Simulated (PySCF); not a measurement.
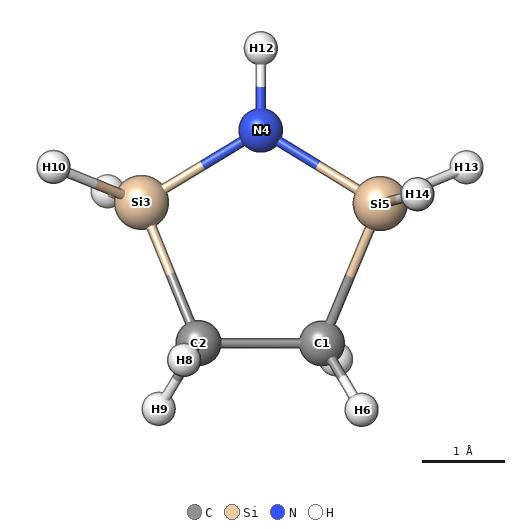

**Figure 1.** The input geometry (ball-and-stick view, seen on its broad side; atoms are numbered from 1 in the order of the input). Bond lengths as drawn: C–C 1.53 Å, C–H 1.09 Å, C–Si 1.90 Å, H–N 1.00 Å, H–Si 1.47 Å and N–Si 1.73 Å.

**C2H9NSi2: excited-state calculation**

C2H9NSi2, computed with TDDFT PBE0/def2-SVPD, vertical, gas phase, core orbitals frozen in the response (PySCF 2.14.0).

The geometry comes from this level: GFN2-xTB.

Input file:
```
{"job": {"kind": "uv", "xc": "PBE0", "basis": "def2-SVPD", "nstates": 6, "ntriplets": 2}, "charge": 0, "multiplicity": 1}
C      0.328110    -1.085399    -0.737751
C     -0.913744    -0.986177     0.156222
Si    -1.250404     0.843540     0.545618
N      0.393098     1.375742     0.405320
Si     1.562809     0.272791    -0.242292
H      0.756105    -2.087689    -0.690928
H      0.030301    -0.927668    -1.775916
H     -0.722442    -1.515979     1.091062
H     -1.761961    -1.487209    -0.311756
H     -1.755764     1.076318     1.901831
H     -2.114684     1.498967    -0.445227
H      0.659455     2.304642     0.679445
H      2.265716     0.868488    -1.383858
H      2.522727    -0.150840     0.786062
```

The first line tells a small driver script what to run in PySCF; the rest is the geometry in Å.

Machine: 1 CPU thread, shared host.

Command:
```bash
OMP_NUM_THREADS=1 python <driver script> task.json out
```

What the program printed:
```
coarse grid: 12064 points
cycle   1  E = -714.5877177436  dE =  3.433e-01  |g| = 5.258e-01  |ddm| = 4.644e+00
cycle   2  E = -714.5109598859  dE =  7.676e-02  |g| = 7.638e-01  |ddm| = 1.372e+00
cycle   3  E = -714.6531009990  dE = -1.421e-01  |g| = 5.545e-02  |ddm| = 8.294e-01
cycle   4  E = -714.6536562662  dE = -5.553e-04  |g| = 3.146e-02  |ddm| = 1.223e-01
cycle   5  E = -714.6539094121  dE = -2.531e-04  |g| = 5.309e-03  |ddm| = 4.506e-02
cycle   6  E = -714.6539166968  dE = -7.285e-06  |g| = 1.059e-03  |ddm| = 1.153e-02
final grid: 105608 points
cycle   7  E = -714.7400261034  dE = -1.535e-05  |g| = 7.338e-03  |ddm| = 7.155e-02
cycle   8  E = -714.7400115414  dE =  1.456e-05  |g| = 1.065e-02  |ddm| = 1.988e-02
cycle   9  E = -714.7400395979  dE = -2.806e-05  |g| = 5.571e-04  |ddm| = 1.203e-02
cycle  10  E = -714.7400396640  dE = -6.607e-08  |g| = 1.882e-04  |ddm| = 8.204e-04
cycle  11  E = -714.7400396728  dE = -8.834e-09  |g| = 2.751e-05  |ddm| = 3.619e-04
cycle  12  E = -714.7400396730  dE = -2.326e-10  |g| = 3.593e-06  |ddm| = 7.187e-05
```

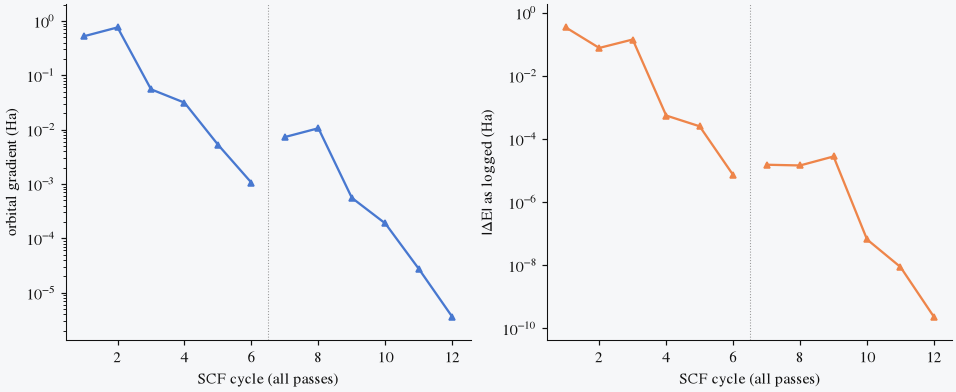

**Figure 2.** Convergence of the self-consistent field: orbital gradient and size of the energy change against the SCF cycle. The dotted line marks the change from a coarse to the final integration grid. The first 6 cycles use a coarse grid, the final grid takes over at cycle 7, and the field converges after 12 cycles in all.

```
converged SCF energy = -714.7400396730

Static polarisability (au): isotropic 79.994, principal 70.126 79.223 90.631

Singlet excitations
state   eV       nm        f      main configurations
  1   6.0418    205.2   0.00492   H->L 0.99
  2   6.4560    192.0   0.01232   H->L+1 0.97
  3   6.7722    183.1   0.00206   H->L+2 0.96
  4   7.2706    170.5   0.01122   H-1->L 0.80, H->L+3 0.16
  5   7.3150    169.5   0.01166   H->L+3 0.78, H-1->L 0.16
  6   7.4241    167.0   0.00054   H->L+4 0.87, H->L+6 0.08

Triplet excitations (Tamm-Dancoff, eV): 5.7476 6.3089
```

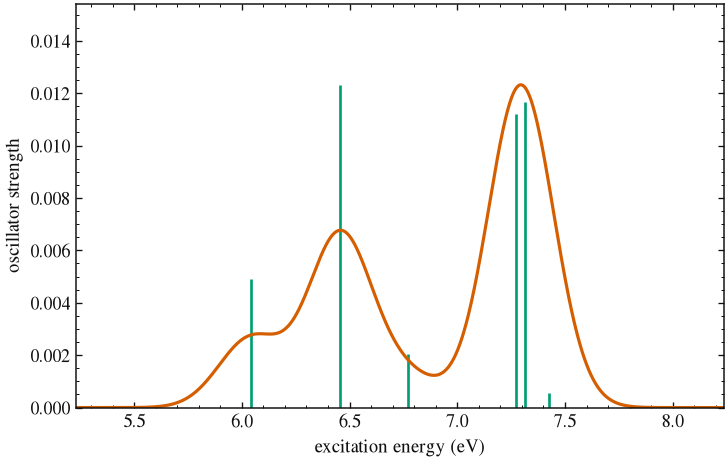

**Figure 3.** Computed excitations as sticks (degenerate states added up, dark ones marked on the axis), with a Gaussian envelope of 0.35 eV full width at half maximum, scaled to the tallest. Of the 6 states the lowest lies at 6.04 eV (f = 0.005); the strongest line is at 6.46 eV, or 192 nm (f = 0.012).

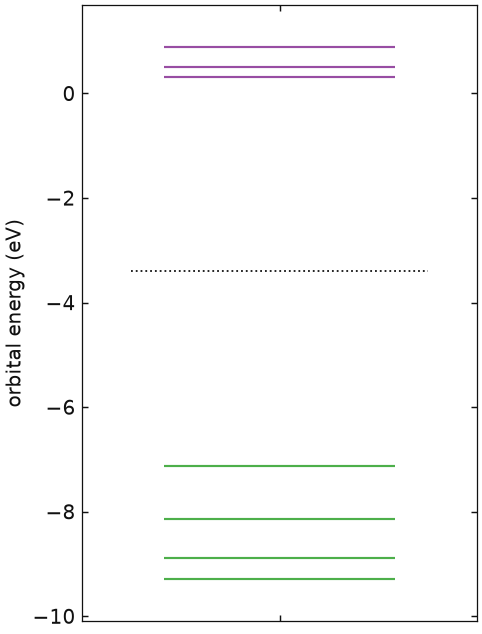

**Figure 4.** Orbital energies near the frontier; the dotted line parts filled from empty levels, and levels within 0.02 eV of each other stand side by side. Highest filled −7.12 eV, lowest empty 0.31 eV, 7.43 eV apart.

Results in brief:

```csv
quantity,value
outcome,converged
total energy,−714.740040 hartree
HOMO,−7.12 eV
LUMO,0.31 eV
dipole moment,0.13 D
mean polarisability,79.99 a.u.
lowest singlet excitation,6.04 eV
wall time,22 s
peak memory,0.74 GiB
```

Hardware used: one thread of Arm Neoverse V2. The machine was shared with other jobs.
